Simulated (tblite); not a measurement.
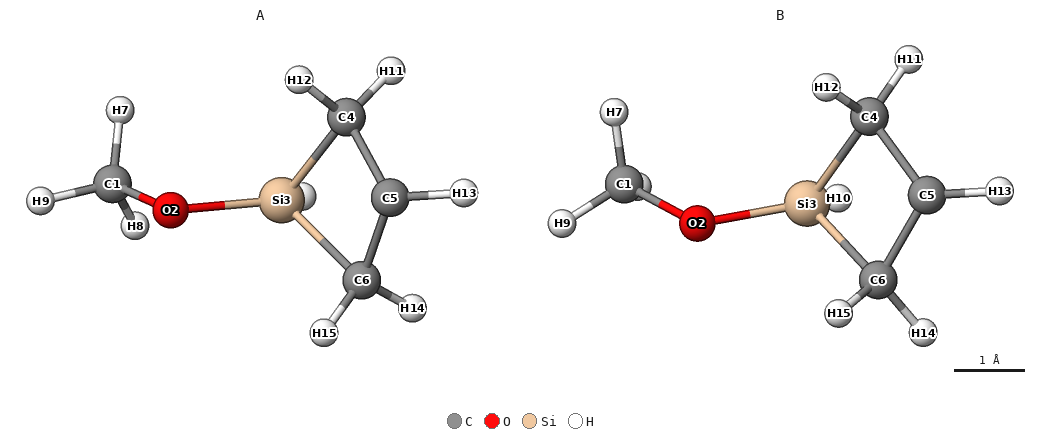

Two geometries of C₄H₉OSi (multiplicity 2), drawn at one scale. One is the start of a relaxation, the other its converged end. The picture is a ball-and-stick view, seen at a tilt.

Theory: tblite 0.8.0, GFN2-xTB geometry optimisation, gas phase. 

Which one is relaxed?

Answer. Structure B is the relaxed one. The energy falls by 73.7 kJ/mol in 109 geometry steps. The largest move after the best rigid fit is that of H8, 0.68 Å. Largest moves by element: H 0.68 Å, O 0.48 Å, C 0.33 Å, Si 0.13 Å. Some distances before and after: Si3–C4 1.856 → 1.920 Å, O2–Si3 1.679 → 1.620 Å, C4–H12 1.133 → 1.095 Å, C1–H8 1.118 → 1.092 Å. Bond angles that change, for instance: C1–O2–Si3 110.3° → 129.2°, Si3–C6–H14 109.1° → 119.3°, O2–Si3–C4 112.6° → 122.2°. Among other motions, torsion angles change about O2–Si3 by about 25°.

The GFN2-xTB geometry optimisation behind this (15 atoms in its input) needed 0.65 s of wall time on one thread of Arm Neoverse V1, with a peak memory of 0.18 GiB. The host was shared with other jobs, which can slow a run.
